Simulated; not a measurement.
Input

```
crystal:
  periodic: [false, false, false]
  atoms:
    - {symbol: C, position_ang: [-0.453398, -2.841879, -2.552655]}
    - {symbol: C, position_ang: [-0.869161, -1.382955, -2.652770]}
    - {symbol: C, position_ang: [0.053928, -0.418045, -1.918162]}
    - {symbol: C, position_ang: [0.062779, -0.596484, -0.408063]}
    - {symbol: C, position_ang: [1.020000, 0.339565, 0.330655]}
    - {symbol: C, position_ang: [0.633887, 1.817305, 0.227226]}
    - {symbol: C, position_ang: [-0.618008, 2.153397, 1.027668]}
    - {symbol: C, position_ang: [-0.462389, 1.749811, 2.487699]}
    - {symbol: C, position_ang: [-0.087660, 0.279848, 2.618894]}
    - {symbol: C, position_ang: [1.159142, -0.044687, 1.805139]}
    - {symbol: H, position_ang: [-0.487411, -3.206739, -1.523697]}
    - {symbol: H, position_ang: [-1.110135, -3.481506, -3.146897]}
    - {symbol: H, position_ang: [0.567717, -2.983312, -2.919500]}
    - {symbol: H, position_ang: [-0.909405, -1.095865, -3.708785]}
    - {symbol: H, position_ang: [-1.889693, -1.265474, -2.269022]}
    - {symbol: H, position_ang: [1.076320, -0.534657, -2.301009]}
    - {symbol: H, position_ang: [-0.246849, 0.605238, -2.164216]}
    - {symbol: H, position_ang: [-0.959339, -0.476558, -0.031506]}
    - {symbol: H, position_ang: [0.350143, -1.625462, -0.165645]}
    - {symbol: H, position_ang: [2.004651, 0.218114, -0.139360]}
    - {symbol: H, position_ang: [1.466879, 2.418081, 0.612669]}
    - {symbol: H, position_ang: [0.507647, 2.110652, -0.818526]}
    - {symbol: H, position_ang: [-0.831351, 3.223869, 0.951065]}
    - {symbol: H, position_ang: [-1.485582, 1.638524, 0.598422]}
    - {symbol: H, position_ang: [0.326627, 2.361540, 2.944110]}
    - {symbol: H, position_ang: [-1.380896, 1.961395, 3.043508]}
    - {symbol: H, position_ang: [-0.925338, -0.340836, 2.280723]}
    - {symbol: H, position_ang: [0.077092, 0.023254, 3.669786]}
    - {symbol: H, position_ang: [1.401707, -1.109232, 1.889546]}
    - {symbol: H, position_ang: [2.008095, 0.503127, 2.232714]}
basis:
  gaussian: {orbitals: def2-TZVPP}
hamiltonian: {xc: pbe0, dispersion: d4}
output: {orbitals: {seedname: orbitals}}
```

Command:

```sh
dft run in.yaml --threads 4 --pin off --events-out ev --progress --plain --max-ram 46080MiB --backend cuda --devices 0, --max-vram 37GiB
```

Geometry: PBE0-D4/def2-TZVP.

Theory: RKS PBE0-D4/def2-TZVPP.

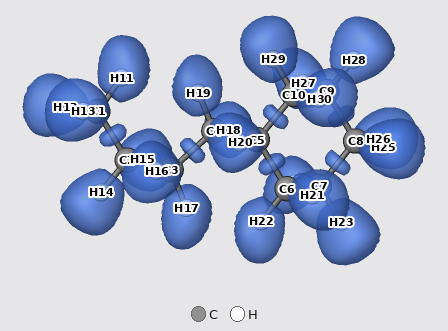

C₁₀H₂₀ (SMILES CCCCC1CCCCC1). Isosurface of the ELF at 0.85 (blue), seen across its widest extent. Core shells and regions of very low density are left out.

> Where are the electrons localised?

The surface consists of ten regions between bonded C–C atoms (shared pairs) and 20 regions around hydrogen nuclei.

Values along some short contacts:
C–C (1.52 Å): the ELF peaks at about 0.95 between the atoms (a covalent bond). C–H (1.09 Å): the ELF climbs to about 1 towards the hydrogen, as it does in any bond to H; a covalent bond by its length.

Run time: the PBE0-D4/def2-TZVPP single point behind this (30 atoms in its input) took 4.7 s on one NVIDIA H100 GPU, with 4 threads of AMD EPYC 7R13. The host and GPU were shared, so the time is rough. The program was a development build.
